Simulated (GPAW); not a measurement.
# Polarising Bi2Te2S quintuple layer monolayer with a field along the normal

The dipole of the cell at several fields, atoms fixed. What does the strongest field give, and what length does the slope stand for?

**Method.** GPAW 26.7.0, plane waves (400 eV), PAW setups, PBE, 9×9 mesh, a dipole layer in the vacuum; geometry relaxed without an applied field with GPAW. The cell's area is 15.90 Å², and e/ε0 = 180.95 V Å.

The runs, one held back:

```
field (V/Å)  dipole (e Å)
       −0.2       −0.1653
       −0.1       −0.0826
      −0.05       −0.0413
       0.05        0.0413
        0.1        0.0826
        0.2        0.1653
        0.3             ?
```

Q: What is the dipole at 0.3 V/Å?

Worked answer. A line through the 6 points has the slope α = 0.826 e Å per V/Å and the intercept p₀ = 0.0000 e Å (r.m.s. residual 2.8e−05). At 0.3 V/Å it gives p = 0.0000 + 0.826 × 0.3 = 0.2479 e Å; the run gives 0.2480 e Å, so the response stays linear to 0.0 % of the induced part. Dividing by ε0 and the area: α/(ε0 A) = 0.826 × 180.95 / 15.90 = 9.41 Å, against 7.08 Å between the outer nuclei. For a gapped layer this length is t(1 − 1/ε), so it fixes ε only once a thickness t is chosen.

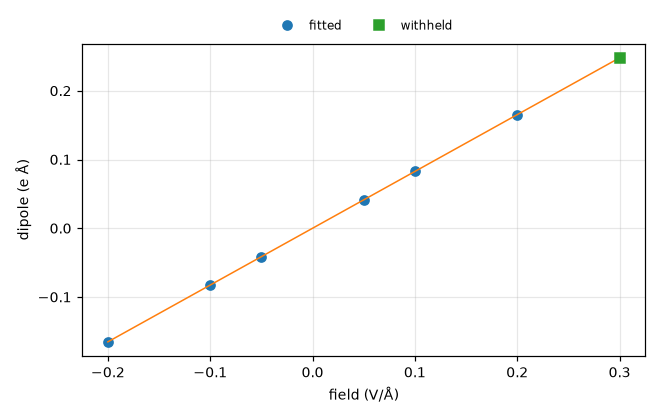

The line and the withheld run.

**Limits.** This is the electronic response alone; ions that move would add to it in polar layers. No run was spin-polarised, so magnetic states weren't tested. Spin-orbit coupling is left out, which matters for the heavier atoms here.

Measured cost of this study's runs, whether or not they are used above (GPAW, PBE, Bi2Te2S, 5 atoms, k-mesh 9×9), all on 1 thread of Intel Xeon Platinum 8488C (Sapphire Rapids), shared host:

| run | cutoff | runs | wall time |
| --- | --- | --- | --- |
| relaxation | 600 eV | 1 | 15 min |
| whole script | 400 eV | 8 | 33 s to 2 min each |

[Logs are printed without paths, hosts, clocks, repeated set-up lines and the standing remarks that a program may print on its own settings, such as how far it seeks lower states.]
